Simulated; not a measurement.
# 1T-HgBr2 bilayer (AB) in a perpendicular field, part 2 of 4

What dipole does a perpendicular field induce in the 1T-HgBr2 bilayer (AB), and does the gap follow? A positive field points along +c.

Plane-wave DFT, LDA, built-in PAW (the session's first sound run).

So far. Step 2 (Relaxing the slab): The lattice constant a goes from 3.444 to 3.977 Å.

**3. Atoms held, field 0**

A sawtooth potential applies the field, turning back in the middle of the vacuum. With the dipole correction the typed value is the field outside the slab. The induced dipole is small, so the SCF threshold is tight.

The cell differs from the one that the last finished run ended in (c 49.189 → 27.172 Å).

File input.yaml:

```yaml
crystal:
  lattice:
    - [3.9765482592, 0.0, 0.0]
    - [-1.9882741296, 3.4437918118, 0.0]
    - [0.0, 0.0, 27.1716309667]
  atoms:
    - { symbol: Br, position: [0.6666666667, 0.3333333333, 0.3312278167] }
    - { symbol: Hg, position: [0.0, 0.0, 0.388604556] }
    - { symbol: Br, position: [0.3333333333, 0.6666666667, 0.4460840698] }
    - { symbol: Br, position: [0.0, 0.0, 0.5539159302] }
    - { symbol: Hg, position: [0.3333333333, 0.6666666667, 0.611395444] }
    - { symbol: Br, position: [0.6666666667, 0.3333333333, 0.6687721833] }
kpoints:
  mp_grid: { grid: [18, 18, 1] }
  band_path:
    path: [[0, 0, 0], [0.5, 0, 0], [0.33333333, 0.33333333, 0], [0, 0, 0]]
    npoints: 16
hamiltonian:
  xc: lda
scf:
  occupations: { method: fermi_dirac, width: 0.02585 }
  convergence: { dr2_threshold: 1.0e-10 }
efield:
  axis: 3
  dipole_correction: true
  ramp_position: 0.97
  ramp_width: 0.06
  amplitude: 0
output:
  dos: { projected: true, e_range: [-6, 5] }
  bader: true
  write_potential: true
  write_density: true
  volumetric_format: npy
  elf: true
```

Run with:

```console
dft run input.yaml --threads 4 --pin off --max-ram 12288MiB --backend cpu --events-out ev --progress --plain --runs-dir out
```

Numbers of over 12 decimals in the logs are rounded to 6 here.

The program printed:

```text
[...]
Crystal: 6 atoms, lattice volume = 372.099 Å³
Basis set: ecut = 420 eV, 7339 PW (Γ)
Bands: 41, of which v1, the nominal top of the filled ones, is band 34 counted from 1 (33 counted from 0)
Symmetry: 6 space group operations
k-points: 37 of 324 (time reversal used)
[...]
SCF iter   1: F=—  HF=-37822.616036 eV  |F-HF|=—  |Δ(HF+E_count)|=         —  Δρ=3.61e-3  dr2=3.05e-2  ethr=1.77e-3  p=0.000 e·Å  D=1.22e-13 V/Å  ΔV_dip=-0.00 eV  dr2_dipole=2.95e-9  V_vac-E_F(+/−)=6.10/6.10 eV  ⟨swp⟩=16.1  Hψ=9340  notcnv=0  defer=4
efield: sawtooth ramp at fractional position 0.9700 (set: `efield.ramp_position`, or a place that a band, a saddle search or an elastic batch's reference lends), width 0.0600; the density the first Hamiltonian is built on has a dipole p = 0.000 e·Å; the dipole correction subtracts the counter field D = 1.22e-13 V/Å, which shifts the + side's vacuum level by -0.00 eV against the − side's; the planar-averaged density in the ramp window peaks in size at 3.3e-6 e/Å³
[...]
SCF iter   2: F=—  HF=-37822.613735 eV  |F-HF|=—  |Δ(HF+E_count)|=   2.30e-3  Δρ=1.73e-3  dr2=6.40e-3  ethr=4.49e-5  p=0.000 e·Å  D=9.44e-6 V/Å  ΔV_dip=-0.00 eV  dr2_dipole=9.00e-9  V_vac-E_F(+/−)=6.04/6.04 eV  ⟨swp⟩=2.7  Hψ=3207  notcnv=0  defer=93
[...]
SCF iter  10: F=-37822.612495 eV  HF=-37822.612495 eV  |F-HF|=1.09e-10  |Δ(HF+E_count)|=  5.60e-10  Δρ=1.03e-7  dr2=8.99e-11  ethr=1.00e-12  p=0.000 e·Å  D=5.64e-7 V/Å  ΔV_dip=-0.00 eV  dr2_dipole=1.88e-11  V_vac-E_F(+/−)=6.00/6.00 eV  ⟨swp⟩=15.9  Hψ=5860  notcnv=0
SCF 1 converged in 10 iterations: F = -37822.612495 eV  dr2 = 8.99e-11
[...]
NSCF: frozen V_eff on 49 k-points
efield: sawtooth ramp at fractional position 0.9700 (kept from the solve that this one continues, or follows in the run), width 0.0600; the density the first Hamiltonian is built on has a dipole p = 0.000 e·Å; the dipole correction subtracts the counter field D = 5.64e-7 V/Å, which shifts the + side's vacuum level by -0.00 eV against the − side's; the planar-averaged density in the ramp window peaks in size at 4.5e-6 e/Å³
[...]
SCF converged after 10 iterations
Free energy (F): -37822.612495 eV
[...]
Internal energy: -37822.612495 eV  (E = F + TS)
E sigma→0 (E₀):  -37822.612495 eV
Fermi energy:    -0.494830 eV
Dipole field:    D = -0.000004 V/Å  (p = -0.000008 e·Å, saw-weighted, corrected)
Work function:   Φ+ = 6.0045 eV   Φ− = 6.0044 eV
Levels:          The Fermi level and band energies are counted from a zero that moves with the ramp; work functions are not
[...]
--- Band table (eV; the first three rows and the last of 37) ---
  k-point 0: bands = [... 30 lower, -1.5052, -1.5052, -1.4067, -1.4067, 0.3549, 1.1504, 3.3025, 3.3250, ... 3 higher]
  k-point 1: bands = [... 30 lower, -1.5997, -1.5218, -1.5150, -1.4177, 0.4842, 1.2043, 3.4342, 3.4677, ... 3 higher]
  k-point 2: bands = [... 30 lower, -1.8351, -1.7393, -1.5634, -1.4447, 0.7905, 1.3242, 3.7659, 3.8362, ... 3 higher]
  k-point 36: bands = [... 30 lower, -2.1255, -1.9834, -1.9834, -1.8379, 1.4964, 1.4965, 5.1663, 5.5093, ... 3 higher]
--- Bader charges: 6 sites ---
  site symbol  charge [e]  shift [e]
     0     Br     -0.3074     0.0000
     1     Hg      0.6128     0.0001
     2     Br     -0.3055     0.0000
     3     Br     -0.3055     0.0000
     4     Hg      0.6128     0.0001
     5     Br     -0.3074     0.0000
  estimated error of the sums over rays = 3.0e-4 e
```

It took 30 s on 4 threads of Arm Neoverse V2, shared host; peak memory 1 GiB.

Numbers from this step:

| Quantity | Value |
| --- | --- |
| gap on the k-mesh | 1.762 eV |
| dipole along the normal | -7.63e-6 e·Å |
| gap along the path | 1.762 eV |
| smallest direct gap along the path | 1.762 eV |
| ionisation energy, upper face | 6.916 eV |
| electron affinity, upper face | 5.155 eV |
| gap, the smaller of path and mesh | 1.762 eV |

Running mean over a fixed 2.7 Å (it still follows the layers) of the planar mean; the ramp of the sawtooth is left out. Table of electron's electrostatic potential energy less the Fermi level by z:

| z (Å) | electron's electrostatic potential energy less the Fermi level (eV) |
| --- | --- |
| 4 | 6.00 |
| 5 | 6.00 |
| 6 | 5.98 |
| 7 | 5.38 |
| 8 | 1.16 |
| 9 | -2.67 |
| 10 | -5.48 |
| 11 | -5.37 |
| 12 | -3.21 |
| 13 | 0.153 |
| 14 | 0.511 |
| 15 | -2.45 |
| 16 | -5.52 |
| 17 | -5.31 |
| 18 | -3.44 |
| 19 | 0.446 |
| 20 | 4.93 |
| 21 | 5.96 |
| 22 | 6.00 |
| 23 | 6.00 |
| 24 | 6.00 |

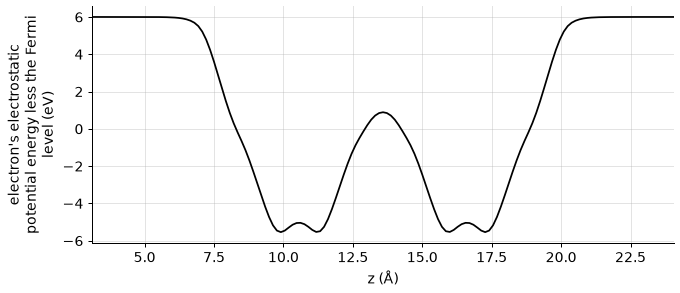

Electron's electrostatic potential energy less the Fermi level, plotted against z.

The density of states has structure finer than the step of the table below, so its rows give means over 0.5 eV, whole bins alone (the curve runs from -6 to 2.82 eV). Peaks (eV: height): -5.23: 13.5, -5.12: 15.6, -2.61: 10.8, -1.48: 12.0, -1.31: 13.8, -1.07: 26.2, 1.91: 12.2.

Density of states against energy, zero at the Fermi level of the run, which the smearing sets inside the gap; means over each step:

| energy (eV) | density of states (states/eV a cell) |
| --- | --- |
| -5.5 | 2.33 |
| -5.0 | 5.50 |
| -4.5 | 0.447 |
| -4.0 | 2.80 |
| -3.5 | 3.60 |
| -3.0 | 7.25 |
| -2.5 | 6.80 |
| -2.0 | 3.94 |
| -1.5 | 8.14 |
| -1.0 | 6.45 |
| -0.5 | 0 |
| 0.0 | 0 |
| 0.5 | 0 |
| 1.0 | 0.310 |
| 1.5 | 2.60 |
| 2.0 | 5.24 |
| 2.5 | 0 |

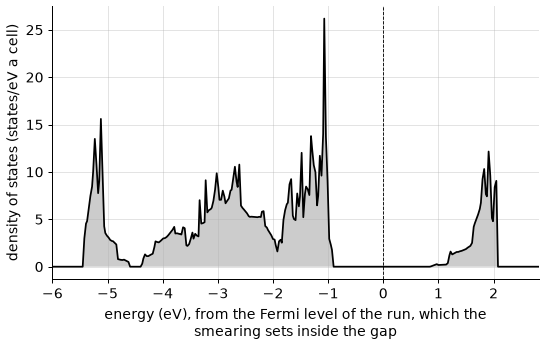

Density of states, plotted against energy.

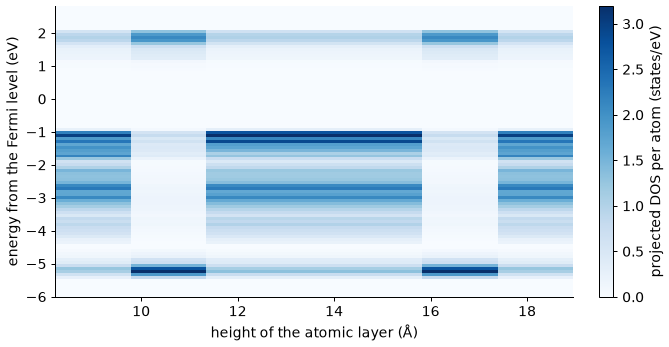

Projected DOS per atom over height of the atomic layer and energy from the Fermi level. Layers: Br Hg Br Br Hg Br from below.

Electronic bands along the path, in eV, zero at the Fermi level of the run, which the smearing sets inside the gap:

| point | band 31 | band 32 | band 33 | band 34 | band 35 | band 36 | band 37 | band 38 |
| --- | --- | --- | --- | --- | --- | --- | --- | --- |
| Γ | -1.01 | -1.01 | -0.91 | -0.91 | 0.85 | 1.65 | 3.80 | 3.82 |
| M | -1.54 | -1.22 | -1.06 | -1.00 | 1.16 | 1.61 | 4.35 | 4.84 |
| K | -1.63 | -1.49 | -1.49 | -1.34 | 1.99 | 1.99 | 5.66 | 6.00 |
| Γ | -1.01 | -1.01 | -0.91 | -0.91 | 0.85 | 1.65 | 3.80 | 3.82 |

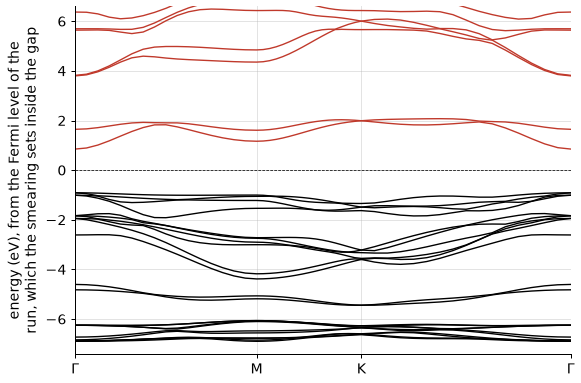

Electronic bands along the path; lines of filled and empty bands in two colours.

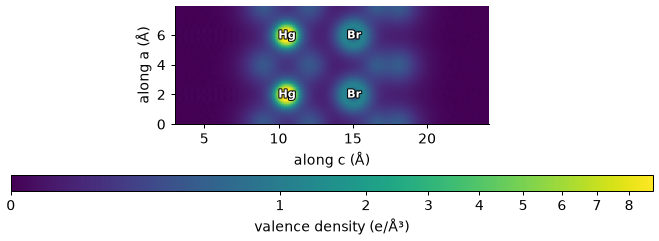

Valence density in the ca plane at fractional y = 0.000, with atoms of Hg and Br within 0.2 Å of it. It is the smooth field of the valence electrons, not physical close to the nuclei. The map starts off the cell's origin, so that atoms lie inside it. The colour scale is stretched toward low values. The far vacuum is left out of the map.

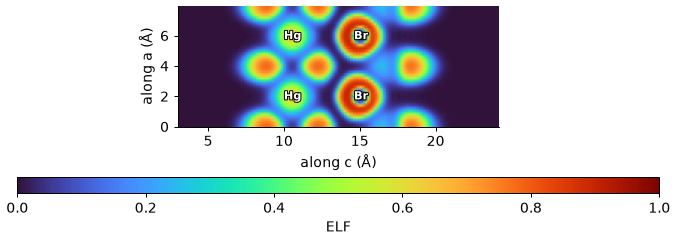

ELF in the ca plane at fractional y = 0.000, with atoms of Hg and Br within 0.2 Å of it. It is the smooth field of the valence electrons, not physical close to the nuclei. The map starts off the cell's origin, so that atoms lie inside it. The far vacuum is left out of the map.

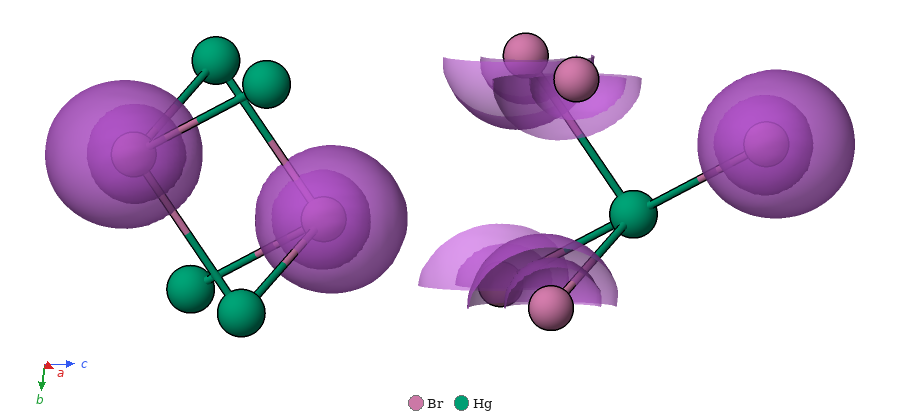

Surface of ELF = 0.82. Bonds to atoms that aren't drawn are left out.

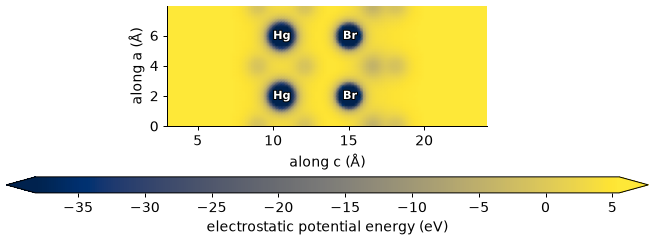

Electrostatic potential energy in the ca plane at fractional y = 0.000, with atoms of Hg and Br within 0.2 Å of it. With pseudopotentials it is smooth inside the atoms' cores, unlike the true potential. The map starts off the cell's origin, so that atoms lie inside it. The far vacuum is left out of the map.

The gap is 1.76 eV, with the valence edge 6.92 eV and the conduction edge 5.15 eV under the upper vacuum level. Spin-orbit coupling, left out in this run, matters for the bands of elements this heavy.

**4. Atoms held, field 0.03 V/Å**

Edit input.yaml of step 3 so:

```diff
@@ -27,6 +27,4 @@
   ramp_width: 0.06
-  amplitude: 0
+  amplitude: 0.03
 output:
-  dos: { projected: true, e_range: [-6, 5] }
-  bader: true
   write_potential: true
@@ -34,2 +32 @@
   volumetric_format: npy
-  elf: true
```

The program printed:

```text
[...]
Crystal: 6 atoms, lattice volume = 372.099 Å³
Basis set: ecut = 420 eV, 7339 PW (Γ)
Bands: 41, of which v1, the nominal top of the filled ones, is band 34 counted from 1 (33 counted from 0)
Symmetry: 6 space group operations
k-points: 37 of 324 (time reversal used)
[...]
k-point 0: bands = [... 30 lower, -1.5088, -1.5088, -1.4031, -1.4031, 0.3544, 1.1508, 3.2913, 3.3361, ... 3 higher]
  k-point 1: bands = [... 30 lower, -1.6037, -1.5252, -1.5110, -1.4143, 0.4836, 1.2048, 3.4252, 3.4766, ... 3 higher]
  k-point 2: bands = [... 30 lower, -1.8377, -1.7365, -1.5663, -1.4417, 0.7897, 1.3249, 3.7606, 3.8415, ... 3 higher]
  k-point 36: bands = [... 30 lower, -2.1270, -2.0005, -1.9664, -1.8364, 1.4774, 1.5154, 5.1658, 5.4896, ... 3 higher]
[key lines of the parts left out:]
SCF converged after 12 iterations
Free energy (F): -37822.612821 eV
Fermi energy:    -0.493625 eV
Dipole field:    D = 0.010564 V/Å  (p = 0.021723 e·Å, saw-weighted, corrected)
```

Run time: 23 s. Hardware: 4 threads; peak memory 0.97 GiB; 89 s of CPU time.

The dipole is 0.0217 e·Å, and the gap 1.758 eV.

**5. Single point, field -0.03 V/Å**

Edit input.yaml of step 4 so:

```diff
@@ -27,3 +27,3 @@
   ramp_width: 0.06
-  amplitude: 0.03
+  amplitude: -0.03
 output:
```

The program printed:

```text
[...]
Crystal: 6 atoms, lattice volume = 372.099 Å³
Basis set: ecut = 420 eV, 7339 PW (Γ)
Bands: 41, of which v1, the nominal top of the filled ones, is band 34 counted from 1 (33 counted from 0)
Symmetry: 6 space group operations
k-points: 37 of 324 (time reversal used)
[...]
k-point 0: bands = [... 30 lower, -1.5088, -1.5088, -1.4031, -1.4031, 0.3544, 1.1508, 3.2913, 3.3361, ... 3 higher]
  k-point 1: bands = [... 30 lower, -1.6037, -1.5252, -1.5110, -1.4143, 0.4836, 1.2048, 3.4252, 3.4766, ... 3 higher]
  k-point 2: bands = [... 30 lower, -1.8377, -1.7365, -1.5663, -1.4417, 0.7897, 1.3249, 3.7606, 3.8415, ... 3 higher]
  k-point 36: bands = [... 30 lower, -2.1270, -2.0005, -1.9664, -1.8364, 1.4774, 1.5154, 5.1658, 5.4896, ... 3 higher]
[key lines of the parts left out:]
SCF converged after 12 iterations
Free energy (F): -37822.612821 eV
Fermi energy:    -0.493625 eV
Dipole field:    D = -0.010564 V/Å  (p = -0.021723 e·Å, saw-weighted, corrected)
```

Wall time 23 s (4 threads); peak memory 0.97 GiB.

The dipole is -0.0217 e·Å, and the gap 1.758 eV.

**6. Atoms held, field 0.15 V/Å**

Edit input.yaml of step 5 so:

```diff
@@ -27,3 +27,3 @@
   ramp_width: 0.06
-  amplitude: -0.03
+  amplitude: 0.15
 output:
```

The program printed:

```text
[...]
Crystal: 6 atoms, lattice volume = 372.099 Å³
Basis set: ecut = 420 eV, 7339 PW (Γ)
Bands: 41, of which v1, the nominal top of the filled ones, is band 34 counted from 1 (33 counted from 0)
Symmetry: 6 space group operations
k-points: 37 of 324 (time reversal used)
[...]
k-point 0: bands = [... 30 lower, -1.5634, -1.5634, -1.3486, -1.3486, 0.3424, 1.1608, 3.2151, 3.4101, ... 3 higher]
  k-point 1: bands = [... 30 lower, -1.6604, -1.5784, -1.4540, -1.3611, 0.4705, 1.2160, 3.3504, 3.5487, ... 3 higher]
  k-point 2: bands = [... 30 lower, -1.8776, -1.6900, -1.6162, -1.3919, 0.7726, 1.3402, 3.6926, 3.9053, ... 3 higher]
  k-point 36: bands = [... 30 lower, -2.1588, -2.0688, -1.8985, -1.8053, 1.4007, 1.5907, 5.1539, 5.4090, ... 3 higher]
[key lines of the parts left out:]
SCF converged after 12 iterations
Free energy (F): -37822.620642 eV
Fermi energy:    -0.474832 eV
Dipole field:    D = 0.052827 V/Å  (p = 0.108631 e·Å, saw-weighted, corrected)
```

It took 23 s on 4 threads; peak memory 0.97 GiB; 90 s of CPU time.

The dipole is 0.109 e·Å, and the gap 1.691 eV.

**7. Single point, field 0.25 V/Å**

Edit input.yaml of step 6 so:

```diff
@@ -27,3 +27,3 @@
   ramp_width: 0.06
-  amplitude: 0.15
+  amplitude: 0.25
 output:
```

The program printed:

```text
[...]
Crystal: 6 atoms, lattice volume = 372.099 Å³
Basis set: ecut = 420 eV, 7339 PW (Γ)
Bands: 41, of which v1, the nominal top of the filled ones, is band 34 counted from 1 (33 counted from 0)
Symmetry: 6 space group operations
k-points: 37 of 324 (time reversal used)
[...]
k-point 0: bands = [... 30 lower, -1.6223, -1.6223, -1.2898, -1.2898, 0.3212, 1.1785, 3.1483, 3.4721, ... 3 higher]
  k-point 1: bands = [... 30 lower, -1.7189, -1.6368, -1.3947, -1.3028, 0.4474, 1.2357, 3.2829, 3.6107, ... 3 higher]
  k-point 2: bands = [... 30 lower, -1.9174, -1.6731, -1.6368, -1.3350, 0.7430, 1.3664, 3.6226, 3.9663, ... 3 higher]
  k-point 36: bands = [... 30 lower, -2.2062, -2.1257, -1.8424, -1.7594, 1.3361, 1.6525, 5.1324, 5.3399, ... 3 higher]
[key lines of the parts left out:]
SCF converged after 12 iterations
Free energy (F): -37822.635128 eV
Fermi energy:    -0.456976 eV
Dipole field:    D = 0.088069 V/Å  (p = 0.181100 e·Å, saw-weighted, corrected)
```

The job ended after 23 s (4 threads; peak memory 0.97 GiB; 91 s of CPU time).

The dipole is 0.181 e·Å, and the gap 1.611 eV.

**8. Single point, field -0.25 V/Å**

Edit input.yaml of step 7 so:

```diff
@@ -27,4 +27,6 @@
   ramp_width: 0.06
-  amplitude: 0.25
+  amplitude: -0.25
 output:
+  dos: { projected: true, e_range: [-6, 5] }
+  bader: true
   write_potential: true
@@ -32 +34,2 @@
   volumetric_format: npy
+  elf: true
```

The program printed:

```text
[...]
Crystal: 6 atoms, lattice volume = 372.099 Å³
Basis set: ecut = 420 eV, 7339 PW (Γ)
Bands: 41, of which v1, the nominal top of the filled ones, is band 34 counted from 1 (33 counted from 0)
Symmetry: 6 space group operations
k-points: 37 of 324 (time reversal used)
[...]
k-point 36: bands = [... 30 lower, -2.2062, -2.1257, -1.8424, -1.7594, 1.3361, 1.6525, 5.1324, 5.3399, ... 3 higher]
--- Bader charges: 6 sites ---
  site symbol  charge [e]  shift [e]
     0     Br     -0.2933     0.0000
     1     Hg      0.6130     0.0001
     2     Br     -0.3142     0.0000
     3     Br     -0.2965     0.0000
     4     Hg      0.6123     0.0001
     5     Br     -0.3213     0.0000
  estimated error of the sums over rays = 2.8e-4 e
[key lines of the parts left out:]
SCF converged after 12 iterations
Free energy (F): -37822.635128 eV
Fermi energy:    -0.456975 eV
Dipole field:    D = -0.088069 V/Å  (p = -0.181101 e·Å, saw-weighted, corrected)
```

It took 31 s on 4 threads; peak memory 0.99 GiB.

The dipole is -0.181 e·Å, and the gap 1.611 eV.

(Continued in part 3 of 4.)

[Logs are printed without paths, hosts, clocks, repeated set-up lines and the standing remarks that a program may print on its own settings, such as how far it seeks lower states.]

[Hosts, paths, dates, database ids (printed as entryN), source tags and the programs' standing remarks are cut or masked in the printed files.]

[Maps of the electrostatic potential energy from the program leave out the sawtooth potential of an applied field or a dipole correction, so their vacuum need not be flat; planar profiles and work functions include it.]
